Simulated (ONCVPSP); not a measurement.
**An ONCV potential for oxygen, from input to tests**

Do these settings give a usable potential? It is generated, then checked for transferability, scattering, ghosts and hardness.

Method: ONCVPSP 4.0.1.1 (patched build), PBE, scalar-relativistic.

## Step 1: Settings

The settings as typed:

| Quantity | Value |
| --- | --- |
| element | oxygen (O, Z = 8) |
| type | optimised norm-conserving Vanderbilt (ONCV) |
| frozen core | [He] |
| valence charge | 6 |
| reference configuration | 2s2 2p4 |
| partial waves | 2s: rc 0.80 bohr, ncon 4, nbas 7, qcut 7.3 1/bohr, 1 projector; 2p: rc 1.55 bohr, ncon 4, nbas 8, qcut 7.8 1/bohr, 1 projector; d scattering state at 0.17 Ha: rc 1.65 bohr, ncon 4, nbas 7, qcut 6.3 1/bohr, 3 projectors, debl 2.9 Ha |
| local potential | polynomial inside 0.50 bohr (lpopt 5, dvloc0 1 Ha) |
| core correction | not asked for |

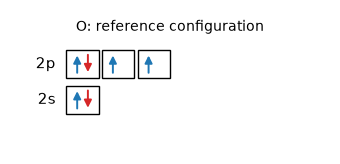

The outer shells as boxes. The arrows follow Hund's rule for the drawing; the calculation itself is spin-unpolarised.

The nodes and maxima of the atom's own shells, from an earlier all-electron run, set the scale for the radii.

All-electron outer shells of the reference configuration (PBE, scalar-relativistic, ld1.x):

```json
{"shell": "1s", "level (eV)": "-514.70", "outermost node (bohr)": "–", "outermost maximum (bohr)": "0.13"}
{"shell": "2s", "level (eV)": "-23.96", "outermost node (bohr)": "0.28", "outermost maximum (bohr)": "0.87"}
{"shell": "2p", "level (eV)": "-9.03", "outermost node (bohr)": "–", "outermost maximum (bohr)": "0.82"}
```

## Step 2: Generating the potential

The input, O.dat:

```
# ATOM AND REFERENCE CONFIGURATION
# atsym  z   nc   nv     iexc    psfile
  O 8.00    1    2        4      upf
#
#   n    l    f
    1    0    2.00
    2    0    2.00
    2    1    4.00
#
# PSEUDOPOTENTIAL AND OPTIMIZATION
# lmax
    2
#
#   l,   rc,      ep,       ncon, nbas, qcut
    0    0.80    0.00    4    7    7.30
    1    1.55    0.00    4    8    7.80
    2    1.65    0.17    4    7    6.30
#
# LOCAL POTENTIAL
# lloc, lpopt,  rc(5),   dvloc0
    4    5    0.50    1.00
#
# VANDERBILT-KLEINMAN-BYLANDER PROJECTORs
# l, nproj, debl
    0    1    3.40
    1    1    3.00
    2    3    2.90
#
# MODEL CORE CHARGE
# icmod, fcfact, rcfact
    0    0.00    0.00
#
# LOG DERIVATIVE ANALYSIS
# epsh1, epsh2, depsh
   -2.00    5.00    0.02
#
# OUTPUT GRID
# rlmax, drl
    6.00    0.01
#
# TEST CONFIGURATIONS
# ncnf
    4
# nvcnf
#   n    l    f
    2
    2    0    2.00
    2    1    3.00
#
    2
    2    0    2.00
    2    1    2.00
#
    2
    2    0    2.00
    2    1    1.00
#
    2
    2    0    0.00
    2    1    6.00
#
```

Launch:

```console
$ oncvpsp.x < O.dat > O.out
```

What the program wrote to O.out (without the consistency checks and plot data):

```text
ONCVPSP  (Optimized Norm-Conservinng Vanderbilt PSeudopotential)
scalar-relativistic version 4.0.1.1, modified

#   n    l    f        energy (Ha)
    1    0    2.00    -1.8914769E+01
    2    0    2.00    -8.8057190E-01
    2    1    4.00    -3.3186936E-01

Reference configufation results
  iterations    20
  all-electron total energy (Ha)   -7.50018258D+01

Begin loop to  construct optimized pseudo wave functions
and semi-local pseudopoentials for all angular momenta

Calculating optimized projector #   1

 for l=   0

    Fraction of norm inside rc  0.276808
    Optimizing pswf for qcut=   7.30 a_B^-1,  ecut=  26.62 Ha
    Residual kinetic energy error=  9.05D-03 Ha

    Energy error per electron        Cutoff
         Ha          eV             Ha
         0.01000     0.27211       26.06
         0.00100     0.02721      124.96
         0.00010     0.00272      177.93
         0.00001     0.00027      206.65

Calculating optimized projector #   1

 for l=   1

    Fraction of norm inside rc  0.727129
    Optimizing pswf for qcut=   7.80 a_B^-1,  ecut=  30.42 Ha
    Residual kinetic energy error=  3.50D-05 Ha

    Energy error per electron        Cutoff
         Ha          eV             Ha
         0.01000     0.27211       19.30
         0.00100     0.02721       24.43
         0.00010     0.00272       28.39
         0.00001     0.00027       58.88

   Wellstate for l =  2  n =  3
     eigenvalue =   0.1700
     asymptotic potential =   0.6700
     half-point radius = 12.1315

   Wellstate for l =  2  n =  5
     eigenvalue =   3.0700
     asymptotic potential =   3.5700
     half-point radius =  3.7630

   Wellstate for l =  2  n =  6
     eigenvalue =   5.9700
     asymptotic potential =   6.4700
     half-point radius =  3.3272

Calculating optimized projector #   1

 for l=   2

    Fraction of norm inside rc  0.002092
    Optimizing pswf for qcut=   6.29 a_B^-1,  ecut=  19.80 Ha
    Residual kinetic energy error=  2.09D-07 Ha

    Energy error per electron        Cutoff
         Ha          eV             Ha
         0.01000     0.27211        0.44
         0.00100     0.02721        1.46
         0.00010     0.00272        5.39
         0.00001     0.00027       11.26

Calculating optimized projector #   2

 for l=   2

    Fraction of norm inside rc  0.166855
    Optimizing pswf for qcut=   6.29 a_B^-1,  ecut=  19.80 Ha
    Residual kinetic energy error=  6.67D-04 Ha

    Energy error per electron        Cutoff
         Ha          eV             Ha
         0.01000     0.27211       12.93
         0.00100     0.02721       18.84
         0.00010     0.00272       34.25
         0.00001     0.00027       71.14

Calculating optimized projector #   3

 for l=   2

    Fraction of norm inside rc  0.112148
    Optimizing pswf for qcut=   6.29 a_B^-1,  ecut=  19.80 Ha
    Residual kinetic energy error=  7.19D-03 Ha

    Energy error per electron        Cutoff
         Ha          eV             Ha
         0.01000     0.27211       18.70
         0.00100     0.02721       24.65
         0.00010     0.00272       42.49
         0.00001     0.00027       76.11

Construct Vanderbilt / Kleinmman-Bylander projectors

B matrix Hermiticity error, ll=   2
   1   2   -6.3331E-06
   1   3    5.4146E-06
   2   3    8.5149E-05

  Orthonormal projector coefficients -3.6148E+00  3.0629E+00 -1.3681E+00

Pseudoatom total energy  -15.604084

Diagnostic tests using Vanderbilt-Kleinman-Bylander pseudopotentials
  1 or more projectors used as specified by nproj input data

   l    rcore       rmatch      e in        delta e   norm test  slope test

   0   0.8037126   0.8281151  -0.8805719  -0.0000190   0.9999996   0.9999068

   1   1.5519534   1.5990740  -0.3318694  -0.0000025   0.9999980   1.0000063

   2   1.6575111   1.7078368   0.1700000   0.0000037   1.0000375   1.0000375
   2   1.6575111   1.7078368   3.0700000   0.0000062   1.0001107   1.0001107
   2   1.6575111   1.7078368   5.9700000   0.0001048   1.0001845   1.0001845

 Testing for bound ghosts
   n   l    E NL Schr. Eq   E Basis Diag.   E Cutoff

   1   0       -0.880591       -0.797183    192.99

   2   1       -0.331872       -0.328968     92.19

 Testing for highly-localized positive-energy ghosts
       l    <radius>/rc     E Basis Diag.   E Cutoff

Test configuration 0

   n   l     f        eae           eps        diff
   1   0  2.0000  -18.91476935
   2   0  2.0000   -0.88057190   -0.88059087   -1.90D-05
   2   1  4.0000   -0.33186936   -0.33187182   -2.47D-06

    Total energies and differences
      AE_ref= -7.50018258D+01  AE_tst= -7.50018258D+01  dif=  0.00D+00
      PS_ref= -1.56040845D+01  PS_tst= -1.56040845D+01  dif= -1.78D-14
      PSP excitation error=  1.78D-14

Test configuration 1

   n   l     f        eae           eps        diff
   1   0  2.0000  -19.60819054
   2   0  2.0000   -1.45761465   -1.45858940   -9.75D-04
   2   1  3.0000   -0.89851879   -0.89555601    2.96D-03

    Total energies and differences
      AE_ref= -7.50018258D+01  AE_tst= -7.43980121D+01  dif=  6.04D-01
      PS_ref= -1.56040845D+01  PS_tst= -1.50011931D+01  dif=  6.03D-01
      PSP excitation error=  9.22D-04

Test configuration 2

   n   l     f        eae           eps        diff
   1   0  2.0000  -20.49678569
   2   0  2.0000   -2.14418580   -2.14161951    2.57D-03
   2   1  2.0000   -1.58911092   -1.57249824    1.66D-02

    Total energies and differences
      AE_ref= -7.50018258D+01  AE_tst= -7.31637494D+01  dif=  1.84D+00
      PS_ref= -1.56040845D+01  PS_tst= -1.37753960D+01  dif=  1.83D+00
      PSP excitation error=  9.39D-03

Test configuration 3

   n   l     f        eae           eps        diff
   1   0  2.0000  -21.56493167
   2   0  2.0000   -2.92121457   -2.90441823    1.68D-02
   2   1  1.0000   -2.38713604   -2.33620301    5.09D-02

    Total energies and differences
      AE_ref= -7.50018258D+01  AE_tst= -7.11841145D+01  dif=  3.82D+00
      PS_ref= -1.56040845D+01  PS_tst= -1.18272898D+01  dif=  3.78D+00
      PSP excitation error=  4.09D-02

Test configuration 4

   n   l     f        eae           eps        diff
   1   0  2.0000  -18.96613814
   2   1  6.0000   -0.36181493   -0.36478857   -2.97D-03

    Total energies and differences
      AE_ref= -7.50018258D+01  AE_tst= -7.39016784D+01  dif=  1.10D+00
      PS_ref= -1.56040845D+01  PS_tst= -1.45049334D+01  dif=  1.10D+00
      PSP excitation error=  9.96D-04
```

Run time: 2 s. Hardware: 1 thread of Neoverse-V2, shared host.

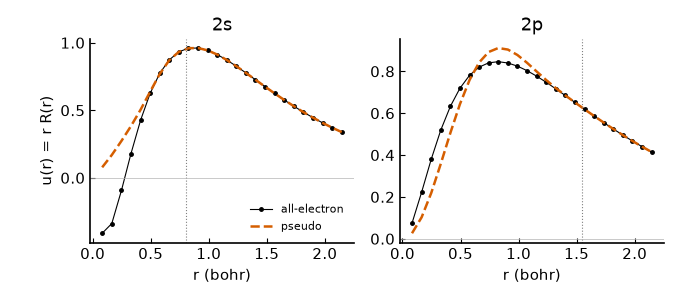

Bound waves of the atom and their pseudo partners (2s, 2p), with the matching radii dotted. The curves join 26 sampled radii.

## Step 3: Transferability, from the output's test configurations

Excitation and ionisation energies from 2s2 2p4, with the error of the potential.

| valence configuration | charge | ΔE all-electron (eV) | error AE − PS (meV) |
| --- | --- | --- | --- |
| 2s2 2p3 | +1 | 16.431 | +25 |
| 2s2 2p2 | +2 | 50.017 | +256 |
| 2s2 2p1 | +3 | 103.885 | +1113 |
| 2s0 2p6 | 0 | 29.937 | +27 |

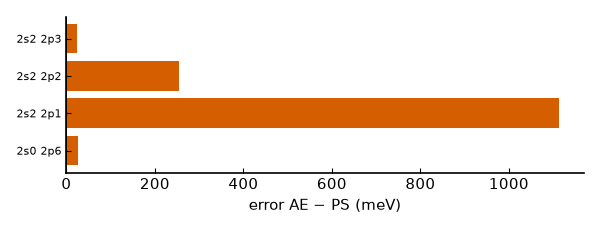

Error of the potential in each test configuration.

## Step 4: Logarithmic derivatives

Taken from the files of the generation run. The phase is arctan(r·R′/R) of the radial function R, unwrapped, with energies in Ha. A pole is an energy at which the radial function vanishes at the test radius. The pseudo phase is shifted by a multiple of π to meet the all-electron one at the reference energy. Levels narrower than the energy grid can be missing from the poles. The last column is the largest difference on the grid between −0.5 and +0.5 Ha.

| channel | radius (bohr) | reference (Ha) | poles AE | poles PS | window around the reference with phases within 0.05 rad (Ha) | largest difference near zero (rad) |
| --- | --- | --- | --- | --- | --- | --- |
| s | 0.81 | -0.88 | none | none | the whole range | 0.003 |
| p | 1.57 | -0.33 | 0.35 | 0.36 | below 1.4 | 0.006 |
| d | 1.68 | 0.17 | 3.84 | 3.84 | the whole range | 0.000 |

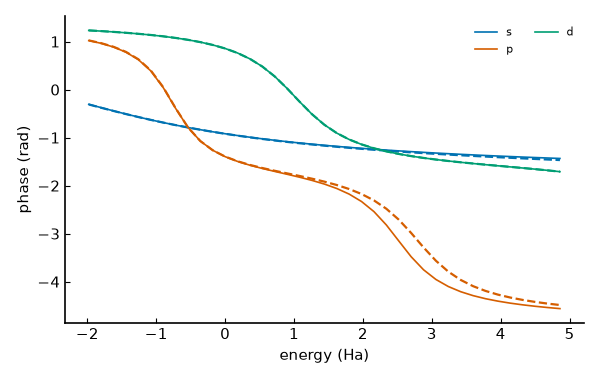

All-electron (solid) and pseudo (dashed) phases against energy.

## Step 5: Plane-wave cutoff and ghosts

From the same output: the cutoffs (Ha) at which the residual kinetic energy of the hardest occupied pseudo-wave falls to 1 and 0.1 mHa per electron are 125 Ha and 178 Ha.

The program's own ghost test: no bound ghost flagged; no localised positive-energy state flagged.

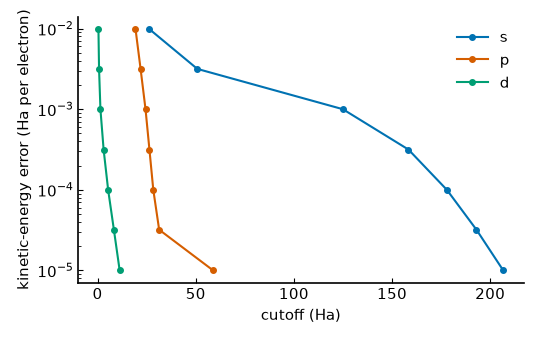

Convergence profile of the first projector's wave in each channel.

## Step 6: What came out

```
                                                quantity                   value
  cutoffs for 1 and 0.1 mHa per electron, occupied waves       125 Ha and 178 Ha
                                            bound ghosts              none found
                                          GHOST(+) flags      none at low energy
                            largest test error (AE − PS)  +1113 meV, for 2s2 2p1
largest phase difference near zero energy, channels read               0.006 rad
```

What this shows: By total energies transferability is poor: the largest error is 1113 meV on 103.9 eV, for 2s2 2p1. That test lies far up in energy; among those under 40 eV, nearer to bonding, the largest error is 27 meV. By its cutoff, 125 Ha for the looser tolerance, it is very hard. At the looser tolerance the 2s wave is the slowest; 2p needs 24 Ha. It is free of bound ghosts as far as tested. Near zero energy the phases of the channels with partial waves agree within 0.006 rad. All of this concerns the isolated atom, not yet a solid.
